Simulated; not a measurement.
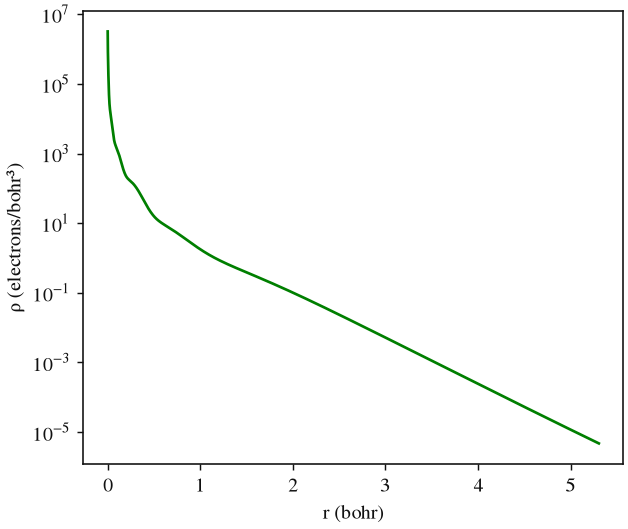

The plutonium ion Pu³⁺; electrons: [Rn] 5f5 (open shells shared over both j by 2j + 1). Level of theory: Dirac Kohn-Sham, PBE, spin-unpolarised, spherical densities, point nucleus. Computed with the in-house radial solver.

The plot shows the electron density ρ(r) on a logarithmic scale.

### Describe it and give its main numbers.

The density falls from 3.2×10⁶ electrons/bohr³ at the inner end (r = 0.00054 bohr) to 0.001 at r = 3.54 bohr, a common measure of the size of an atom or ion. The steps in the slope mark the shells; the radial density has its minima at 0.018, 0.072 and 0.20 bohr.

Run time: the run behind this needed 0.22 s of wall time on one thread (processor not recorded).
